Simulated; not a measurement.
System: the Pa⁺ ion, configuration [Rn] 5f2 7s2 (high spin). Theory: scalar-relativistic Kohn-Sham, r2SCAN, spin-polarised, spherical densities, finite nucleus (computed with the in-house radial solver).

Wanted: the radial probability densities P² of 7s up and 6p up, each times its occupation.

6p up: outer maximum at 1.65 bohr, ⟨r⟩ = 1.84 bohr, 4 nodes, eigenvalue −30.8 eV; 7s up: outer maximum at 3.39 bohr, ⟨r⟩ = 3.77 bohr, 6 nodes, eigenvalue −9.88 eV.

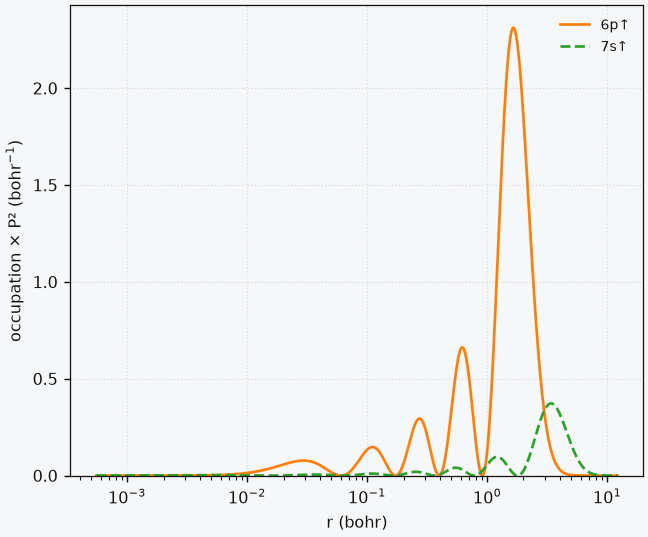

Time and hardware: the run behind this took 0.3 s on one thread (processor not recorded).
